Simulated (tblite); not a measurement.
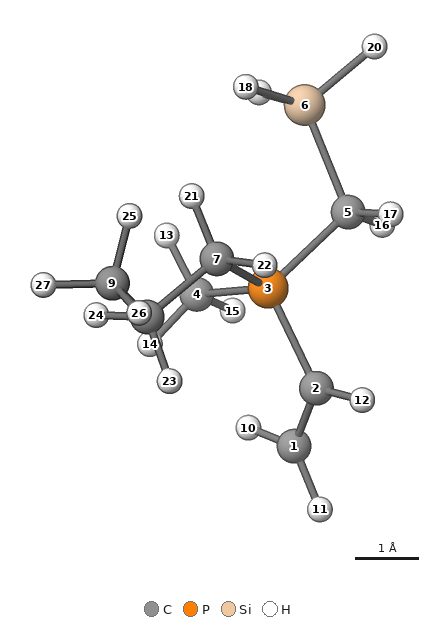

Figure 1. The starting structure (ball-and-stick view, seen at a tilt; atoms are numbered from 1 in the order of the input). Bond lengths as drawn: C–C 1.33 to 1.52 Å, C–H 1.07 to 1.13 Å, C–P 1.80 to 1.81 Å, C–Si 1.87 Å and H–Si 1.46 to 1.48 Å.

# Geometry relaxation, with input and output: C7H18PSi (charge +1) (part 1 of 4)

The run: geometry relaxation of C7H18PSi, charge +1. Method and program: GFN2-xTB geometry optimisation, gas phase (tblite 0.8.0).

## Input
```
{"job": {"kind": "relax", "xc": "GFN2-xTB", "basis": "xTB"}, "charge": 1, "multiplicity": 1}
C     -2.381100    -1.986000     0.503500
C     -1.432300    -1.322600     1.167000
P     -0.039900    -0.742000     0.178100
C     -0.343600    -1.205300    -1.543800
C      1.469800    -1.515400     0.799200
Si     2.983700    -0.862200    -0.073800
C      0.147500     1.048500     0.384300
C     -1.047200     1.842600    -0.106200
C     -0.713500     3.291100     0.145500
H     -2.231700    -2.083800    -0.554700
H     -3.274700    -2.385000     1.013400
H     -1.478700    -1.167100     2.240700
H      0.472000    -0.904800    -2.188300
H     -1.308500    -0.798100    -1.918000
H     -0.416400    -2.313100    -1.599000
H      1.444300    -2.603700     0.707900
H      1.556700    -1.220500     1.866900
H      2.992000     0.594100    -0.215800
H      3.066800    -1.405600    -1.442500
H      4.158200    -1.217600     0.750500
H      1.033600     1.472600    -0.091000
H      0.191900     1.239100     1.497600
H     -1.974300     1.592300     0.453300
H     -1.175200     1.715700    -1.209700
H      0.404800     3.346700     0.199000
H     -1.118600     3.670800     1.097400
H     -1.005500     3.945500    -0.708500
```

The first line tells a small driver script what to run in tblite; the rest is the geometry in Å.

Machine: 1 CPU thread, shared host.

Command:
```bash
OMP_NUM_THREADS=1 python <driver script> task.json out
```

## The program's output
```
step      E/eV     max force
  0    -760.94230    2.096
  1    -761.13535    0.982
  2    -761.20883    0.648
  3    -761.26639    0.561
  4    -761.31683    0.488
  5    -761.35281    0.330
  6    -761.37486    0.258
  7    -761.39037    0.269
  8    -761.40621    0.265
  9    -761.42502    0.300
 10    -761.44334    0.258
 11    -761.45660    0.248
 12    -761.46524    0.198
 13    -761.47267    0.174
 14    -761.48013    0.175
 15    -761.48718    0.203
 16    -761.49358    0.181
 17    -761.49926    0.162
 18    -761.50405    0.160
 19    -761.50782    0.131
 20    -761.51093    0.116
 21    -761.51416    0.144
 22    -761.51833    0.151
 23    -761.52392    0.171
 24    -761.53077    0.190
 25    -761.53831    0.211
 26    -761.54673    0.221
 27    -761.55645    0.275
 28    -761.56656    0.268
 29    -761.57562    0.206
 30    -761.58238    0.187
 31    -761.58689    0.137
 32    -761.59009    0.124
 33    -761.59248    0.084
 34    -761.59396    0.182
 35    -761.59542    0.096
 36    -761.59687    0.080
 37    -761.59923    0.079
 38    -761.60039    0.080
 39    -761.60205    0.081
 40    -761.60304    0.077
 41    -761.60422    0.070
 42    -761.60558    0.073
 43    -761.60719    0.089
 44    -761.60857    0.075
 45    -761.60965    0.055
 46    -761.61053    0.053
 47    -761.61129    0.048
 48    -761.61185    0.051
 49    -761.61230    0.053
 50    -761.61283    0.063
 51    -761.61356    0.065
 52    -761.61441    0.065
 53    -761.61523    0.062
 54    -761.61589    0.055
 55    -761.61639    0.048
 56    -761.61673    0.031
 57    -761.61693    0.029
 58    -761.61710    0.027
 59    -761.61733    0.036
 60    -761.61763    0.038
 61    -761.61795    0.042
 62    -761.61818    0.030
 63    -761.61835    0.035
 64    -761.61851    0.029
 65    -761.61869    0.028
 66    -761.61890    0.028
 67    -761.61909    0.034
 68    -761.61931    0.043
 69    -761.61955    0.035
 70    -761.61971    0.025
 71    -761.61982    0.027
 72    -761.61993    0.026
 73    -761.62013    0.036
 74    -761.62045    0.047
 75    -761.62084    0.053
 76    -761.62121    0.039
 77    -761.62157    0.044
 78    -761.62195    0.046
 79    -761.62233    0.039
 80    -761.62267    0.036
 81    -761.62294    0.033
 82    -761.62320    0.046
 83    -761.62347    0.040
 84    -761.62368    0.027
 85    -761.62379    0.018
 86    -761.62385    0.016
 87    -761.62390    0.016
 88    -761.62394    0.012
 89    -761.62397    0.008
```

## Trajectory as extended XYZ (Å, eV, eV/Å), 30 of the 90 frames kept, from step=0 to step=89
```
27
Properties=species:S:1:pos:R:3:forces:R:3 step=0 energy=-760.94230
C    -2.3811   -1.9860    0.5035   -0.2070   0.1490   0.9000
C    -1.4323   -1.3226    1.1670   -0.4260  -0.2410  -0.3350
P    -0.0399   -0.7420    0.1781    0.2080  -0.1910   0.3430
C    -0.3436   -1.2053   -1.5438   -0.6120  -0.6020  -0.2380
C     1.4698   -1.5154    0.7992   -0.5820   0.0340   0.7640
Si    2.9837   -0.8622   -0.0738    1.9420   0.2700  -0.7420
C     0.1475    1.0485    0.3843   -0.4400   0.0670   1.1570
C    -1.0472    1.8426   -0.1062   -0.8160  -0.0510  -0.6520
C    -0.7135    3.2911    0.1455    0.9920   1.2880  -0.2480
H    -2.2317   -2.0838   -0.5547   -0.6790  -0.3770   0.0150
H    -3.2747   -2.3850    1.0134    0.6760   0.2170  -0.5590
H    -1.4787   -1.1671    2.2407    0.2190   0.1090  -0.2180
H     0.4720   -0.9048   -2.1883    0.1350   0.2460  -0.0410
H    -1.3085   -0.7981   -1.9180    0.6700  -0.0020   0.2080
H    -0.4164   -2.3131   -1.5990    0.1540   0.5010   0.0440
H     1.4443   -2.6037    0.7079   -0.2610   0.1420   0.1680
H     1.5567   -1.2205    1.8669   -0.2150  -0.3680  -0.4610
H     2.9920    0.5941   -0.2158   -0.1010   0.0310   0.0670
H     3.0668   -1.4056   -1.4425   -0.1320  -0.0290   0.2360
H     4.1582   -1.2176    0.7505   -0.3810  -0.0210  -0.1940
H     1.0336    1.4726   -0.0910    0.0790  -0.4640   0.0600
H     0.1919    1.2391    1.4976    0.2920  -0.2910  -0.8240
H    -1.9743    1.5923    0.4533    0.4400  -0.1650  -0.6290
H    -1.1752    1.7157   -1.2097   -0.1580  -0.2010   0.8500
H     0.4048    3.3467    0.1990   -0.9060   0.4680   0.0410
H    -1.1186    3.6708    1.0974    0.1510  -0.1090  -0.6010
H    -1.0055    3.9455   -0.7085   -0.0440  -0.4100   0.8890
27
Properties=species:S:1:pos:R:3:forces:R:3 step=3 energy=-761.26639
C    -2.3862   -1.9798    0.5188   -0.3550  -0.2170  -0.2440
C    -1.4423   -1.3265    1.1586    0.4090   0.2450   0.1890
P    -0.0373   -0.7513    0.1897   -0.0050   0.0600  -0.1260
C    -0.3486   -1.2196   -1.5476    0.2610   0.1590   0.2220
C     1.4683   -1.5085    0.8092    0.4230   0.1630  -0.3300
Si    3.0627   -0.8517   -0.1039   -0.2500   0.0540   0.0400
C     0.1218    1.0508    0.4077   -0.0490  -0.1870  -0.2390
C    -1.0580    1.8618   -0.1144    0.1970   0.0050   0.1230
C    -0.6906    3.3211    0.1380   -0.1990  -0.2190   0.0070
H    -2.2818   -2.1093   -0.5412   -0.4160  -0.2390  -0.0750
H    -3.2559   -2.3814    0.9939   -0.2000  -0.0950   0.1310
H    -1.4633   -1.1588    2.2277    0.1280   0.0900  -0.0580
H     0.4714   -0.8922   -2.1835    0.0480   0.1120   0.0580
H    -1.2806   -0.7922   -1.9100    0.0060   0.1320   0.0060
H    -0.4083   -2.3021   -1.5983    0.0590  -0.1810  -0.0350
H     1.4254   -2.5949    0.7198   -0.1590   0.0760   0.0600
H     1.5439   -1.2394    1.8596   -0.0530  -0.0800   0.1450
H     2.9871    0.6009   -0.2123    0.0150   0.1060   0.0110
H     3.0600   -1.4128   -1.4384   -0.0070  -0.1740  -0.2190
H     4.1515   -1.2247    0.7486    0.3750  -0.1990   0.2380
H     1.0270    1.4342   -0.0797   -0.0720  -0.3790   0.0680
H     0.2104    1.2268    1.4770    0.1230  -0.0340   0.2660
H    -1.9632    1.5822    0.4186   -0.1890  -0.0020  -0.1120
H    -1.1887    1.6991   -1.1798   -0.0950  -0.1130  -0.1070
H     0.3818    3.3825    0.2020    0.3520   0.3770   0.0060
H    -1.1111    3.6707    1.0671   -0.0980   0.1810   0.1610
H    -1.0154    3.9418   -0.6742   -0.2490   0.3630  -0.1840
27
Properties=species:S:1:pos:R:3:forces:R:3 step=6 energy=-761.37486
C    -2.4000   -1.9814    0.5199   -0.1480  -0.1190   0.0400
C    -1.4352   -1.3264    1.1486   -0.0920  -0.1780  -0.1040
P    -0.0312   -0.7545    0.1882    0.0650  -0.0740   0.0160
C    -0.3300   -1.2171   -1.5357   -0.0030  -0.0070  -0.1280
C     1.5014   -1.4898    0.7917   -0.1570  -0.0370   0.1470
Si    3.0961   -0.8443   -0.1162   -0.0320  -0.1330   0.1210
C     0.1045    1.0350    0.4113    0.1350  -0.0010   0.1590
C    -1.0513    1.8691   -0.1119   -0.0700  -0.0870  -0.0660
C    -0.6909    3.3317    0.1330   -0.0380   0.1790   0.0110
H    -2.3578   -2.1511   -0.5413   -0.0980  -0.0540  -0.0200
H    -3.2688   -2.3893    1.0013   -0.0680   0.0540   0.2430
H    -1.4393   -1.1429    2.2168    0.0390   0.0190  -0.1010
H     0.4789   -0.8719   -2.1733    0.1490   0.0480   0.0350
H    -1.2588   -0.7761   -1.9016    0.0260   0.0100   0.0710
H    -0.3954   -2.3067   -1.6011    0.0730   0.1030  -0.0180
H     1.3988   -2.5774    0.7305    0.0590   0.0840  -0.1290
H     1.5324   -1.2591    1.8625    0.1050   0.0660  -0.0940
H     2.9872    0.6155   -0.2092    0.1000  -0.0610  -0.0090
H     3.0558   -1.4342   -1.4550    0.0530  -0.0030   0.0570
H     4.1805   -1.2481    0.7658    0.0340  -0.0240  -0.0900
H     1.0200    1.3707   -0.0698    0.1440  -0.0580  -0.1380
H     0.2331    1.2127    1.4852   -0.0470  -0.0620   0.0510
H    -1.9757    1.5786    0.3869   -0.0840   0.1430   0.1000
H    -1.2044    1.6786   -1.1730    0.1180   0.0560  -0.1300
H     0.3927    3.4447    0.2021   -0.1570   0.0930  -0.1070
H    -1.1159    3.6881    1.0636   -0.0360   0.0290   0.0950
H    -1.0464    3.9722   -0.6664   -0.0700   0.0130  -0.0120
27
Properties=species:S:1:pos:R:3:forces:R:3 step=9 energy=-761.42502
C    -2.4284   -2.0008    0.5239   -0.0350  -0.0430   0.0250
C    -1.4420   -1.3518    1.1284   -0.0310  -0.0460  -0.0260
P    -0.0272   -0.7634    0.1864   -0.2120   0.0580  -0.0060
C    -0.3140   -1.2108   -1.5431    0.0890   0.0790   0.0210
C     1.5011   -1.4841    0.7960   -0.0400  -0.0240  -0.0400
Si    3.1017   -0.8589   -0.1045    0.1110   0.0080  -0.0750
C     0.1126    1.0276    0.4250   -0.1410   0.1120  -0.1600
C    -1.0517    1.8666   -0.1152    0.1020   0.2710   0.0780
C    -0.7044    3.3524    0.1323   -0.1040  -0.1230  -0.0090
H    -2.4127   -2.1815   -0.5421   -0.0830  -0.0440   0.1730
H    -3.2894   -2.3857    1.0457    0.0340   0.0790   0.0930
H    -1.4226   -1.1340    2.1937   -0.0520  -0.0980  -0.1560
H     0.5055   -0.8544   -2.1631    0.0410   0.0120  -0.0070
H    -1.2465   -0.7651   -1.8883    0.0250   0.0030  -0.0230
H    -0.3775   -2.2977   -1.6075    0.0530   0.0260  -0.0750
H     1.3951   -2.5627    0.7156    0.0740  -0.1760  -0.0560
H     1.5435   -1.2566    1.8588    0.0600   0.0750   0.1370
H     3.0047    0.6092   -0.2087    0.1080  -0.1960   0.0160
H     3.0627   -1.4456   -1.4533    0.0440   0.0390   0.1850
H     4.2032   -1.2653    0.7619   -0.0720  -0.0090  -0.1160
H     1.0347    1.3298   -0.0826   -0.0840   0.0390   0.0800
H     0.2378    1.1977    1.5012   -0.0060   0.0080  -0.0650
H    -1.9918    1.6000    0.3849    0.1990   0.0740  -0.0620
H    -1.1920    1.6781   -1.1868    0.1350   0.0800   0.1810
H     0.3778    3.4905    0.1847   -0.1680  -0.0190  -0.0820
H    -1.1243    3.7014    1.0762    0.0350  -0.0750  -0.1370
H    -1.0758    3.9916   -0.6666   -0.0820  -0.1090   0.1040
27
Properties=species:S:1:pos:R:3:forces:R:3 step=12 energy=-761.46524
C    -2.4599   -2.0234    0.5343    0.0280   0.0410   0.0470
C    -1.4526   -1.3794    1.1047    0.0200   0.1150   0.0030
P    -0.0402   -0.7650    0.1843    0.0860   0.0320  -0.0140
C    -0.2917   -1.1978   -1.5489    0.0070   0.0200   0.0170
C     1.4957   -1.4823    0.7988    0.0590  -0.0130  -0.0330
Si    3.1152   -0.8731   -0.0987   -0.1100  -0.0240   0.0480
C     0.1058    1.0310    0.4259   -0.0350  -0.0370  -0.0080
C    -1.0430    1.8874   -0.1126    0.0410  -0.0430   0.0110
C    -0.7247    3.3650    0.1301    0.0390   0.0420  -0.0080
H    -2.4756   -2.2175   -0.5255   -0.0800  -0.0840   0.0370
H    -3.3058   -2.3736    1.0997   -0.0220  -0.0070   0.0420
H    -1.4146   -1.1384    2.1582   -0.0970  -0.1070   0.1080
H     0.5359   -0.8352   -2.1547   -0.0260   0.0330  -0.0220
H    -1.2302   -0.7546   -1.8805    0.0440   0.0050  -0.1240
H    -0.3532   -2.2840   -1.6232    0.0410   0.0170  -0.0750
H     1.4009   -2.5653    0.6966    0.0350   0.0030   0.0740
H     1.5601   -1.2478    1.8648   -0.0390  -0.0560  -0.0530
H     3.0352    0.5834   -0.2064    0.0740   0.0360   0.0120
H     3.0750   -1.4545   -1.4340    0.0290  -0.0770  -0.0670
H     4.2185   -1.2844    0.7462    0.0420  -0.0760   0.0280
H     1.0380    1.2983   -0.0848   -0.1050   0.1330   0.1020
H     0.2410    1.1851    1.5044   -0.0090   0.0670  -0.0930
H    -1.9848    1.6283    0.3769    0.0470  -0.0440  -0.0130
H    -1.1640    1.6891   -1.1801    0.0460   0.0910   0.0150
H     0.3471    3.5314    0.1579    0.1130  -0.0220  -0.0440
H    -1.1304    3.7058    1.0765   -0.0400  -0.0210   0.0460
H    -1.1175    3.9977   -0.6568   -0.1880  -0.0220  -0.0360
27
Properties=species:S:1:pos:R:3:forces:R:3 step=15 energy=-761.48718
C    -2.4733   -2.0293    0.5470   -0.0200   0.0180   0.0100
C    -1.4573   -1.3778    1.0949   -0.0510  -0.0070   0.0730
P    -0.0386   -0.7632    0.1817    0.0150  -0.0860   0.0080
C    -0.2787   -1.1877   -1.5521   -0.0290  -0.0240  -0.1040
C     1.4983   -1.4846    0.7964   -0.0510  -0.0240   0.0380
Si    3.1137   -0.8843   -0.0926    0.1270  -0.0250  -0.0530
C     0.0972    1.0300    0.4244    0.1230   0.0150   0.0890
C    -1.0334    1.8976   -0.1099   -0.0970  -0.0550  -0.0740
C    -0.7307    3.3764    0.1281    0.0100   0.0410   0.0150
H    -2.5208   -2.2489   -0.5072   -0.0120  -0.0170   0.0210
H    -3.3138   -2.3660    1.1342    0.0680   0.0160   0.0130
H    -1.4260   -1.1584    2.1539   -0.0220  -0.0110   0.0820
H     0.5484   -0.8194   -2.1542    0.0160   0.0560  -0.0160
H    -1.2143   -0.7485   -1.8964    0.0170   0.0080  -0.0780
H    -0.3335   -2.2732   -1.6438    0.0250   0.0180  -0.0260
H     1.4102   -2.5689    0.6980   -0.0110   0.0240   0.0560
H     1.5630   -1.2510    1.8620   -0.0450  -0.0430  -0.0290
H     3.0637    0.5728   -0.2029    0.0280   0.0430   0.0180
H     3.0862   -1.4699   -1.4297    0.0030  -0.0480  -0.0200
H     4.2287   -1.3060    0.7394   -0.0440  -0.0580   0.0070
H     1.0265    1.3055   -0.0714    0.1370   0.1330  -0.0680
H     0.2405    1.1895    1.4949   -0.0380   0.0420   0.1450
H    -1.9735    1.6357    0.3706   -0.1290  -0.0690   0.0260
H    -1.1412    1.7095   -1.1751   -0.0260   0.0180  -0.1710
H     0.3432    3.5496    0.1355   -0.0320   0.0600  -0.0530
H    -1.1369    3.7034    1.0803    0.0620   0.0160   0.0400
H    -1.1674    3.9936   -0.6529   -0.0260  -0.0430   0.0530
27
Properties=species:S:1:pos:R:3:forces:R:3 step=18 energy=-761.50405
C    -2.4864   -2.0319    0.5588    0.0080  -0.0060   0.0040
C    -1.4658   -1.3777    1.0958    0.0310  -0.0430   0.0240
P    -0.0376   -0.7679    0.1794   -0.0710   0.0980  -0.0040
C    -0.2691   -1.1798   -1.5656    0.0230   0.0400   0.0150
C     1.4982   -1.4886    0.7953    0.0340   0.0090  -0.0420
Si    3.1249   -0.8957   -0.0942    0.0270   0.0230  -0.0470
C     0.1043    1.0331    0.4307   -0.0070   0.0930  -0.0460
C    -1.0342    1.8988   -0.1154    0.0330   0.0010   0.0060
C    -0.7381    3.3852    0.1281   -0.0850  -0.1360   0.0030
H    -2.5605   -2.2771   -0.4888    0.0560   0.0650   0.0190
H    -3.3140   -2.3585    1.1672    0.0060  -0.0120   0.0280
H    -1.4382   -1.1760    2.1608    0.0350   0.0540  -0.0160
H     0.5615   -0.7980   -2.1557    0.0190   0.0330   0.0080
H    -1.1998   -0.7417   -1.9214   -0.0230   0.0010  -0.0340
H    -0.3133   -2.2636   -1.6660    0.0090  -0.0150  -0.0290
H     1.4160   -2.5715    0.7065   -0.0340  -0.0630   0.0000
H     1.5591   -1.2586    1.8589   -0.0240   0.0260   0.0580
H     3.0924    0.5674   -0.1972    0.0110  -0.0610   0.0150
H     3.0962   -1.4902   -1.4296   -0.0050  -0.0140   0.0100
H     4.2333   -1.3340    0.7363   -0.0270  -0.0600   0.0270
H     1.0325    1.3281   -0.0664    0.0260   0.0090   0.0340
H     0.2346    1.1987    1.5051   -0.0380  -0.0050   0.0140
H    -1.9789    1.6330    0.3654    0.0190  -0.0380  -0.1120
H    -1.1258    1.7288   -1.1904   -0.0440  -0.0450   0.0460
H     0.3351    3.5741    0.1085   -0.1320   0.0420  -0.0550
H    -1.1327    3.7038    1.0897    0.1140  -0.0070   0.0060
H    -1.2136    3.9864   -0.6430    0.0390   0.0120   0.0700
27
Properties=species:S:1:pos:R:3:forces:R:3 step=21 energy=-761.51416
C    -2.4939   -2.0346    0.5691    0.0450   0.0020   0.0470
C    -1.4673   -1.3830    1.0982    0.0500   0.0410  -0.0300
P    -0.0418   -0.7610    0.1779    0.0800  -0.0120  -0.0130
C    -0.2615   -1.1705   -1.5737   -0.0100   0.0240   0.0200
C     1.4996   -1.4902    0.7920   -0.0340   0.0080   0.0140
Si    3.1365   -0.9033   -0.0994   -0.0900  -0.0820   0.0760
C     0.1086    1.0443    0.4324   -0.0300  -0.0670   0.0060
C    -1.0329    1.8982   -0.1201   -0.0050  -0.0130  -0.0110
C    -0.7519    3.3798    0.1285    0.0040   0.0860  -0.0020
H    -2.5795   -2.2864   -0.4752    0.0600   0.0720  -0.0070
H    -3.3128   -2.3556    1.1923   -0.0050  -0.0310   0.0020
H    -1.4396   -1.1786    2.1628    0.0600   0.0570  -0.0180
H     0.5728   -0.7790   -2.1544   -0.0080   0.0140   0.0340
H    -1.1918   -0.7375   -1.9412    0.0120  -0.0120   0.0050
H    -0.2982   -2.2562   -1.6836    0.0170   0.0680   0.0070
H     1.4142   -2.5773    0.7113   -0.0370   0.0670  -0.0290
H     1.5535   -1.2604    1.8603    0.0010   0.0240  -0.0670
H     3.1125    0.5574   -0.1917    0.0090  -0.0100  -0.0020
H     3.1018   -1.5057   -1.4292   -0.0020  -0.0070  -0.0240
H     4.2322   -1.3611    0.7378   -0.0150  -0.0480   0.0200
H     1.0409    1.3424   -0.0584   -0.0300  -0.0220   0.0720
H     0.2256    1.2036    1.5120   -0.0260   0.0040  -0.0770
H    -1.9813    1.6249    0.3468    0.0050  -0.0560  -0.0460
H    -1.1217    1.7336   -1.1956    0.0040  -0.0620   0.0130
H     0.3124    3.5960    0.0825    0.0230  -0.0370  -0.0580
H    -1.1152    3.7022    1.0986    0.0120  -0.0580   0.0770
H    -1.2410    3.9842   -0.6271   -0.0910   0.0500  -0.0080
27
Properties=species:S:1:pos:R:3:forces:R:3 step=25 energy=-761.53831
C    -2.4905   -2.0369    0.6066    0.0430   0.0600  -0.0570
C    -1.4519   -1.3770    1.1017   -0.0440   0.0850   0.0470
P    -0.0366   -0.7464    0.1677   -0.1060  -0.0450  -0.0160
C    -0.2454   -1.1369   -1.5879    0.0190  -0.0150  -0.0580
C     1.4903   -1.4910    0.7846   -0.0390   0.0090  -0.0040
Si    3.1375   -0.9472   -0.0925    0.0980   0.0100  -0.0490
C     0.1076    1.0550    0.4328   -0.0290   0.0120   0.0260
C    -1.0334    1.8956   -0.1371   -0.0740   0.0210  -0.0600
C    -0.7874    3.3837    0.1284    0.0520  -0.0200  -0.0400
H    -2.5904   -2.2730   -0.4407    0.0110  -0.0090   0.0120
H    -3.3013   -2.3594    1.2466    0.1360   0.0180  -0.0870
H    -1.4161   -1.1596    2.1630    0.1260   0.0490   0.0250
H     0.5968   -0.7255   -2.1410    0.0190   0.0510  -0.0260
H    -1.1730   -0.7302   -1.9882   -0.0100   0.0700   0.0930
H    -0.2564   -2.2178   -1.7224    0.0280  -0.0440   0.0580
H     1.3926   -2.5752    0.7126   -0.0640  -0.0170  -0.0290
H     1.5388   -1.2519    1.8479    0.0250   0.0320   0.0410
H     3.1630    0.5190   -0.1777   -0.0210  -0.1030   0.0050
H     3.1130   -1.5430   -1.4315   -0.0270   0.0350   0.0710
H     4.2155   -1.4466    0.7496   -0.0590  -0.0190  -0.0110
H     1.0534    1.3759   -0.0124   -0.0040  -0.0600  -0.0440
H     0.1895    1.2185    1.5098   -0.0230  -0.0330   0.1180
H    -1.9874    1.5803    0.2865   -0.0450   0.0470   0.1500
H    -1.1095    1.7222   -1.2093    0.1150   0.0620  -0.1480
H     0.2632    3.6295   -0.0057    0.0620  -0.0550  -0.0370
H    -1.0613    3.6706    1.1433   -0.0520  -0.0970  -0.1320
H    -1.3406    3.9937   -0.5816   -0.1380  -0.0440   0.1530
```

Cost: the GFN2-xTB geometry optimisation behind this (27 atoms in its input) took 1.1 s of wall time on one thread of Arm Neoverse V1, with a peak memory of 0.18 GiB. The machine was shared with other jobs.
